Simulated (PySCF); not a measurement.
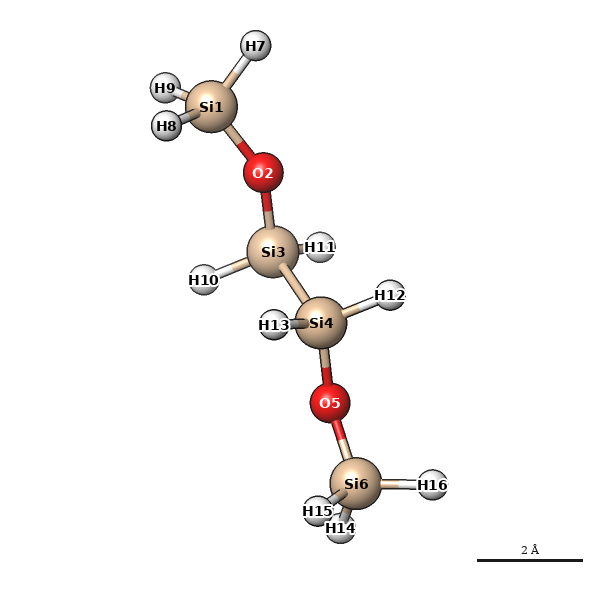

The view is orthographic, and the bar gives the scale. Computed geometry: PBE0-D3(BJ)/def2-SVP optimisation. No frequency run is at hand to confirm it as a minimum.

Write Cartesian coordinates in Å in the frame of the picture: x to the right, y up, z towards the viewer, origin at the mean of the atomic positions.

```xyz
16
H10O2Si4
Si  -1.48   3.55  -0.01
O   -0.49   2.28  -0.41
Si  -0.31   0.77  -1.07
Si   0.61  -0.59   0.60
O    0.79  -2.12  -0.03
Si   1.28  -3.67   0.31
H   -0.63   4.72   0.36
H   -2.34   3.18   1.16
H   -2.36   3.91  -1.16
H   -1.63   0.23  -1.54
H    0.60   0.85  -2.26
H    1.94  -0.06   1.05
H   -0.28  -0.63   1.80
H    0.99  -4.53  -0.87
H    0.56  -4.20   1.50
H    2.75  -3.69   0.59
```

Run time: the PBE0-D3(BJ)/def2-SVP geometry optimisation behind this (16 atoms in its input) needed 2.4 min on one thread (processor not recorded).
